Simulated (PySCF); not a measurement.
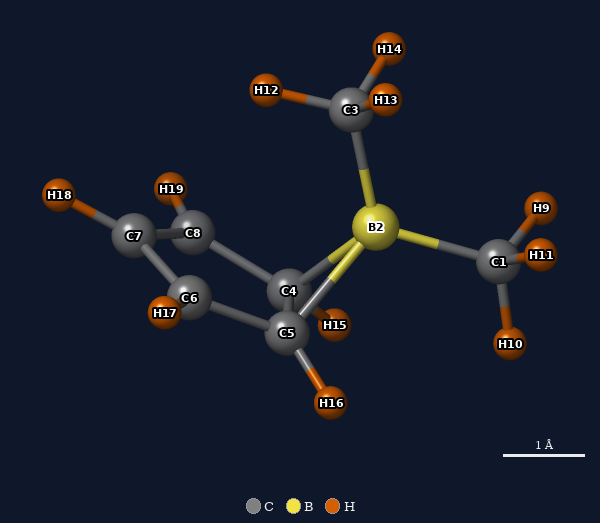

**Figure 1.** The structure as given in the input (ball-and-stick view, seen at a tilt; atoms are numbered from 1 in the order of the input).

## Saddle-point search, with input and output: C7H11B

- system: C7H11B
- method: B3LYP-D3(BJ)/def2-SVP saddle search from the GFN2-xTB point and Hessian, gas phase (PySCF 2.14.0)

## Input
```
{"job": {"xc": "B3LYP", "basis": "def2-SVP", "kind": "refine"}, "charge": 0, "multiplicity": 1}
C      1.966597    -1.168648    -0.117369
B      0.716528    -0.198741     0.058920
C      0.975130     1.216967     0.727530
C     -0.545847    -0.439818    -1.109754
C     -0.811717    -1.010433     0.214541
C     -1.781214    -0.178598     0.816318
C     -2.094106     0.859615    -0.049005
C     -1.371353     0.700176    -1.222441
H      2.726214    -0.713520    -0.752272
H      1.719250    -2.133898    -0.554209
H      2.453532    -1.361334     0.837891
H      0.090209     1.842505     0.811911
H      1.384747     1.099255     1.730183
H      1.717706     1.780035     0.163350
H     -0.163940    -0.986945    -1.953646
H     -0.654376    -2.038909     0.488099
H     -2.168399    -0.303921     1.812178
H     -2.770410     1.668429     0.163640
H     -1.388550     1.367784    -2.065869
```

The first line tells a small driver script what to run in PySCF; the rest is the geometry in Å.

Machine: 1 CPU thread, shared host.

Command:
```bash
OMP_NUM_THREADS=1 python <driver script> task.json out
```

## The program's output
```
step      E/eV     max force
  0     -8109.24939   1.0149
  1     -8109.35328   0.2394
  2     -8109.35594   0.0634
  3     -8109.35590   0.0277
  4     -8109.35596   0.0451
  5     -8109.35603   0.0187
  6     -8109.35607   0.0131
```

## Trajectory as extended XYZ (Å, eV, eV/Å), 7 frames, from step=0 to step=6
```
19
Properties=species:S:1:pos:R:3:forces:R:3 step=0 energy=-8109.24939
C     1.9666   -1.1686   -0.1174   -0.5850   0.1790  -0.0200
B     0.7165   -0.1987    0.0589    0.8840   0.3710   0.3330
C     0.9751    1.2170    0.7275   -0.2930  -0.3750  -0.2280
C    -0.5458   -0.4398   -1.1098   -0.4180  -0.2500   0.1000
C    -0.8117   -1.0104    0.2145   -0.3230  -0.0440  -0.3740
C    -1.7812   -0.1786    0.8163    0.1490  -0.1540   0.0610
C    -2.0941    0.8596   -0.0490   -0.5330   0.2110  -0.0140
C    -1.3714    0.7002   -1.2224    0.1820  -0.0860  -0.0980
H     2.7262   -0.7135   -0.7523    0.3310   0.2930  -0.2960
H     1.7193   -2.1339   -0.5542   -0.1190  -0.4590  -0.2140
H     2.4535   -1.3613    0.8379    0.1950  -0.0320   0.4920
H     0.0902    1.8425    0.8119   -0.3070   0.2560   0.0470
H     1.3847    1.0993    1.7302    0.2240  -0.1360   0.4520
H     1.7177    1.7800    0.1633    0.3830   0.1930  -0.3010
H    -0.1639   -0.9869   -1.9536    0.3700  -0.2820  -0.3400
H    -0.6544   -2.0389    0.4881    0.2760  -0.4880   0.1370
H    -2.1684   -0.3039    1.8122   -0.1620  -0.0420   0.5440
H    -2.7704    1.6684    0.1636   -0.2860   0.4690   0.1450
H    -1.3886    1.3678   -2.0659    0.0320   0.3760  -0.4260
19
Properties=species:S:1:pos:R:3:forces:R:3 step=1 energy=-8109.35328
C     1.9503   -1.1709   -0.1124    0.1620  -0.0540  -0.0300
B     0.7301   -0.1788    0.0684   -0.0190  -0.0480  -0.0110
C     0.9939    1.2303    0.7220    0.0080   0.0840   0.0530
C    -0.5788   -0.4580   -1.1219    0.1420  -0.1060  -0.1610
C    -0.8383   -1.0271    0.1981    0.0980  -0.1980   0.0730
C    -1.8032   -0.1912    0.8168   -0.1140  -0.0310   0.1630
C    -2.1451    0.8484   -0.0588    0.0160   0.0780   0.0380
C    -1.3985    0.6933   -1.2352   -0.0590   0.1110  -0.1600
H     2.7563   -0.6858   -0.6988   -0.0770  -0.0380   0.0590
H     1.7079   -2.1272   -0.6078   -0.0070   0.0550   0.0330
H     2.4004   -1.4103    0.8715   -0.0440   0.0360  -0.0680
H     0.1140    1.8782    0.8353   -0.0150  -0.0220  -0.0150
H     1.4453    1.0978    1.7235   -0.0120  -0.0160  -0.0470
H     1.7446    1.7829    0.1267   -0.0180  -0.0400   0.0100
H    -0.1111   -0.9898   -1.9563   -0.0710   0.0850   0.1170
H    -0.5982   -2.0513    0.5002   -0.0400   0.1520  -0.0370
H    -2.1698   -0.3094    1.8389    0.0260   0.0050  -0.0440
H    -2.8026    1.6877    0.1733    0.0120  -0.0260  -0.0090
H    -1.3972    1.3812   -2.0835    0.0100  -0.0270   0.0350
19
Properties=species:S:1:pos:R:3:forces:R:3 step=2 energy=-8109.35594
C     1.9558   -1.1718   -0.1105   -0.0030   0.0060   0.0020
B     0.7320   -0.1793    0.0580    0.0170   0.0190  -0.0150
C     0.9901    1.2299    0.7174    0.0060  -0.0050   0.0180
C    -0.5733   -0.4560   -1.1211   -0.0240   0.0290   0.0510
C    -0.8422   -1.0312    0.1969   -0.0200  -0.0370  -0.0050
C    -1.8061   -0.1961    0.8177    0.0060   0.0050  -0.0010
C    -2.1392    0.8522   -0.0555   -0.0130   0.0080  -0.0030
C    -1.3964    0.6992   -1.2340    0.0220  -0.0050   0.0000
H     2.7609   -0.6912   -0.6956   -0.0020   0.0030   0.0000
H     1.7126   -2.1298   -0.5970   -0.0020  -0.0100  -0.0030
H     2.3973   -1.3988    0.8773   -0.0020   0.0040  -0.0070
H     0.1054    1.8696    0.8360   -0.0030  -0.0030  -0.0070
H     1.4506    1.0946    1.7131   -0.0080   0.0000  -0.0160
H     1.7333    1.7846    0.1160   -0.0040  -0.0050   0.0030
H    -0.1217   -0.9896   -1.9560    0.0260  -0.0180  -0.0240
H    -0.5997   -2.0502    0.4988    0.0010   0.0130   0.0010
H    -2.1736   -0.3161    1.8376    0.0000  -0.0020   0.0040
H    -2.7980    1.6892    0.1782    0.0070   0.0010   0.0000
H    -1.3877    1.3911   -2.0774   -0.0040  -0.0010   0.0040
19
Properties=species:S:1:pos:R:3:forces:R:3 step=3 energy=-8109.35590
C     1.9554   -1.1716   -0.1117    0.0020   0.0010  -0.0070
B     0.7304   -0.1827    0.0664    0.0020   0.0000   0.0120
C     0.9890    1.2288    0.7202    0.0020   0.0000  -0.0090
C    -0.5781   -0.4575   -1.1242   -0.0020  -0.0190  -0.0200
C    -0.8370   -1.0291    0.1972   -0.0050   0.0230  -0.0070
C    -1.8024   -0.1921    0.8194    0.0060  -0.0060   0.0080
C    -2.1390    0.8520   -0.0547   -0.0070   0.0070   0.0020
C    -1.3988    0.6958   -1.2366    0.0010   0.0050  -0.0010
H     2.7568   -0.6872   -0.6985   -0.0010   0.0010   0.0000
H     1.7124   -2.1290   -0.5999   -0.0030  -0.0030   0.0030
H     2.4017   -1.4008    0.8733    0.0000   0.0030   0.0010
H     0.1066    1.8734    0.8251   -0.0110  -0.0010   0.0000
H     1.4354    1.0952    1.7218    0.0040  -0.0040   0.0070
H     1.7429    1.7769    0.1265   -0.0010  -0.0050   0.0000
H    -0.1153   -0.9870   -1.9572   -0.0030   0.0080   0.0100
H    -0.6029   -2.0506    0.4951    0.0100  -0.0110   0.0050
H    -2.1647   -0.3099    1.8416    0.0000   0.0010  -0.0040
H    -2.7966    1.6901    0.1781    0.0050  -0.0010   0.0010
H    -1.3959    1.3850   -2.0820    0.0020   0.0010  -0.0010
19
Properties=species:S:1:pos:R:3:forces:R:3 step=4 energy=-8109.35596
C     1.9557   -1.1704   -0.1132   -0.0030  -0.0070   0.0010
B     0.7293   -0.1844    0.0663   -0.0110  -0.0090   0.0010
C     0.9840    1.2261    0.7219    0.0020   0.0150   0.0050
C    -0.5795   -0.4599   -1.1254    0.0250  -0.0160  -0.0340
C    -0.8389   -1.0305    0.1956    0.0230  -0.0310   0.0170
C    -1.8009   -0.1913    0.8188   -0.0240  -0.0050   0.0200
C    -2.1350    0.8544   -0.0542   -0.0010   0.0120   0.0060
C    -1.3950    0.6968   -1.2361   -0.0170   0.0150  -0.0270
H     2.7482   -0.6904   -0.7145    0.0090   0.0130  -0.0110
H     1.7129   -2.1351   -0.5863   -0.0090  -0.0080  -0.0070
H     2.4142   -1.3847    0.8689    0.0070  -0.0020   0.0160
H     0.0996    1.8688    0.8232    0.0020  -0.0010   0.0010
H     1.4257    1.0921    1.7257    0.0030  -0.0030   0.0010
H     1.7395    1.7758    0.1321    0.0040  -0.0010  -0.0010
H    -0.1155   -0.9893   -1.9585   -0.0120   0.0150   0.0210
H    -0.6034   -2.0524    0.4952   -0.0070   0.0240  -0.0080
H    -2.1640   -0.3087    1.8409    0.0050   0.0010  -0.0040
H    -2.7875    1.6960    0.1806    0.0020  -0.0080  -0.0030
H    -1.3896    1.3872   -2.0809    0.0030  -0.0060   0.0050
19
Properties=species:S:1:pos:R:3:forces:R:3 step=5 energy=-8109.35603
C     1.9561   -1.1696   -0.1155   -0.0040  -0.0050   0.0090
B     0.7298   -0.1830    0.0658    0.0090   0.0060  -0.0100
C     0.9866    1.2251    0.7276   -0.0010  -0.0050   0.0060
C    -0.5746   -0.4589   -1.1218   -0.0080   0.0010   0.0160
C    -0.8424   -1.0306    0.1979   -0.0140   0.0030  -0.0120
C    -1.8075   -0.1924    0.8160    0.0080   0.0020   0.0040
C    -2.1373    0.8544   -0.0588    0.0000  -0.0040  -0.0050
C    -1.3928    0.6974   -1.2372    0.0130   0.0000   0.0040
H     2.7363   -0.6943   -0.7374    0.0030   0.0050  -0.0040
H     1.7083   -2.1411   -0.5724   -0.0020   0.0000  -0.0050
H     2.4322   -1.3682    0.8617    0.0010  -0.0020   0.0020
H     0.1019    1.8659    0.8386   -0.0010   0.0020  -0.0030
H     1.4364    1.0863    1.7275   -0.0040   0.0000  -0.0090
H     1.7372    1.7785    0.1346    0.0000  -0.0020   0.0020
H    -0.1150   -0.9918   -1.9538    0.0080  -0.0020  -0.0050
H    -0.6062   -2.0506    0.4994    0.0060  -0.0080   0.0050
H    -2.1748   -0.3096    1.8363   -0.0030   0.0000   0.0020
H    -2.7925    1.6942    0.1727   -0.0050   0.0080   0.0030
H    -1.3814    1.3883   -2.0812   -0.0050  -0.0010   0.0000
19
Properties=species:S:1:pos:R:3:forces:R:3 step=6 energy=-8109.35607
C     1.9560   -1.1700   -0.1149   -0.0030   0.0000   0.0010
B     0.7299   -0.1830    0.0652    0.0020   0.0020  -0.0040
C     0.9861    1.2259    0.7249    0.0000  -0.0010   0.0010
C    -0.5765   -0.4594   -1.1230   -0.0040   0.0070   0.0100
C    -0.8408   -1.0302    0.1975   -0.0010  -0.0130   0.0010
C    -1.8048   -0.1918    0.8177    0.0000   0.0020  -0.0010
C    -2.1369    0.8541   -0.0570    0.0000   0.0000   0.0000
C    -1.3945    0.6968   -1.2369    0.0040  -0.0020   0.0000
H     2.7430   -0.6911   -0.7253    0.0020   0.0020  -0.0030
H     1.7099   -2.1369   -0.5822   -0.0020  -0.0020  -0.0020
H     2.4225   -1.3784    0.8651    0.0020  -0.0010   0.0030
H     0.1022    1.8687    0.8301    0.0000   0.0010  -0.0010
H     1.4303    1.0880    1.7272    0.0000   0.0000   0.0000
H     1.7410    1.7764    0.1350    0.0010   0.0000   0.0000
H    -0.1156   -0.9909   -1.9552    0.0050  -0.0030  -0.0040
H    -0.6034   -2.0504    0.4992   -0.0020   0.0070  -0.0020
H    -2.1703   -0.3089    1.8387    0.0000   0.0000   0.0020
H    -2.7918    1.6942    0.1756   -0.0010   0.0010   0.0000
H    -1.3862    1.3868   -2.0816   -0.0020   0.0000   0.0000
```

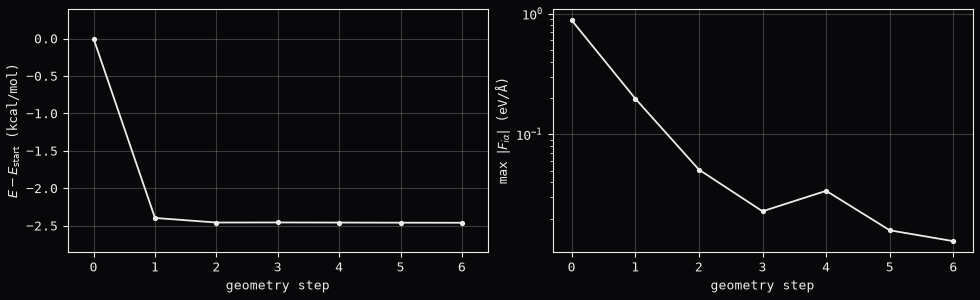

**Figure 2.** Progress of the saddle-point search, step by step (steps are counted from 0).

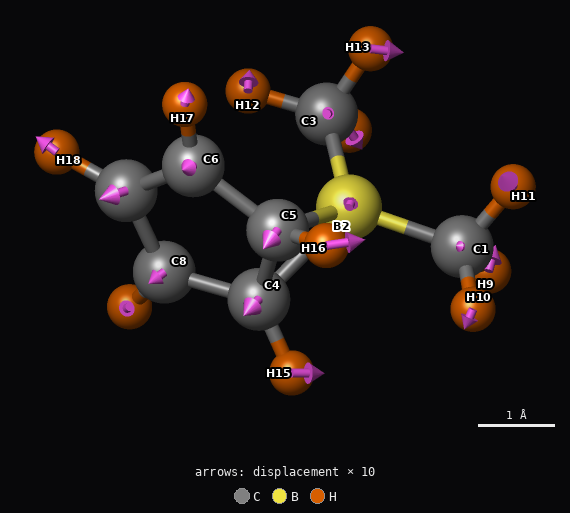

**Figure 3.** The starting structure with the displacements as pink arrows, magnified 10 times (ball-and-stick view, seen at an oblique angle). The two geometries are laid on each other by the best rigid fit. Over 6 geometry steps the energy falls by 2.46 kcal/mol. Largest force component: 0.88 eV/Å at the start, 0.013 eV/Å at the end. The atom that moves furthest after the best rigid fit is H16 (0.053 Å). By element the largest moves are H 0.053 Å, C 0.044 Å, B 0.022 Å. Distances before and after: B2–C4 1.737 → 1.787 Å, C6–C7 1.387 → 1.403 Å, C1–H11 1.089 → 1.105 Å, C4–H15 1.076 → 1.090 Å. Among the angles that change: B2–C4–H15 109.9° → 105.9°. (Atoms are counted from 1 in the order of the input.)

## Summary

| quantity | value |
| --- | --- |
| outcome | converged |
| total energy | −298.013341 hartree |
| wall time | 2.6 min |
| peak memory | 0.66 GiB |

Hardware used: one thread of Intel Xeon Platinum 8375C. The machine was shared with other jobs.
